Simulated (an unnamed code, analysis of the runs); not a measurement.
## (SiH2)2 chain with methyl sulfide ends, between Au electrodes: current against bias, fitted and tested on a withheld row

System: (SiH2)2 chain with methyl sulfide ends, between Au electrodes, 74 Au, 2 S, 2 C, 2 Si and 10 H in the cell. Electrodes: Au; the apex atoms were set 9.392 Å apart; the free molecule is CS[SiH2][SiH2]SC. Cell as run: a = 8.825, b = 8.825, c = 30.672 Å, angles 90.0, 90.0, 60.0°, 90 atoms.

Method: DFT PBE, plane waves, PAW; relaxation of a junction, electrodes held but for their tips; Landauer integrals over the computed T(E), interpolated linearly between its energies (unnamed code). Semilocal functionals put a molecule's frontier levels too near the Fermi level, so conductances off resonance usually come out too high. The mesh of 4 × 4 points across the current is coarse: where the lead's channel count steps, T(E) can show bumps that belong to the mesh. The free region is short: held atoms still bear up to 0.5 eV/Å after a relaxation. Spin-orbit coupling is left out, which matters for the bands of heavy atoms.

Current from the zero-bias T(E). The two levels move by half the bias each and T(E) is held rigid.

Computed values, one withheld:

| bias (V) | current (μA) |
| --- | --- |
| 0 | 0.000 |
| 0.1 | 0.402 |
| 0.2 | ? |
| 0.3 | 1.257 |
| 0.4 | 1.750 |
| 0.5 | 2.258 |
| 0.6 | 2.684 |
| 0.7 | 3.027 |
| 0.8 | 3.348 |

Q: Fit the rows given and predict the current at bias = 0.2 V.

**Law.** With a transmission fixed at zero bias and a window split evenly, the current is odd in the bias: the first term is the conductance and the next ones follow the change of the transmission across the window. In symbols, I = c1 V + c3 V³ + c5 V⁵, with current in μA.

**Fit.** Least squares on 7 rows gives c1 = 4.12037, c3 = 2.04949 and c5 = -3.09079.

| bias (V) | computed | fit | computed − fit |
| --- | --- | --- | --- |
| 0.1 | 0.402 | 0.4141 | -0.0121 |
| 0.3 | 1.257 | 1.2839 | -0.0269 |
| 0.4 | 1.750 | 1.7477 | 0.0023 |
| 0.5 | 2.258 | 2.2198 | 0.0382 |
| 0.6 | 2.684 | 2.6746 | 0.0094 |
| 0.7 | 3.027 | 3.0678 | -0.0408 |
| 0.8 | 3.348 | 3.3328 | 0.0152 |

In this fit the linear term is a conductance of 0.0532 G₀ (G₀ = 77.48 μS).

**Prediction.** At bias = 0.2 V the law predicts 0.8395 μA. The computed value is 0.815 μA, 0.0245 below the prediction (2.9 % of it). The row lies between fitted rows, so this is an interpolation. The miss is about equal to the rms residual of the fit, 0.0248.

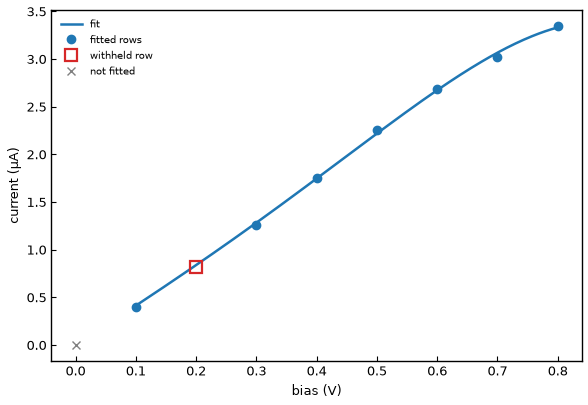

The rows, the fitted law and the withheld row.

Run time: 3 min on 1 × NVIDIA GB200 (shared by up to 2 runs) with 16 threads of Arm Neoverse V2, shared host (unnamed code, SCF, transmission and DOS, PBE, SiH5Au37CS, 90 atoms, k-mesh 4×4×1, cutoff 420 eV).

[Hosts, paths, dates, database ids (printed as entryN), source tags and the programs' standing remarks are cut or masked in the printed files.]
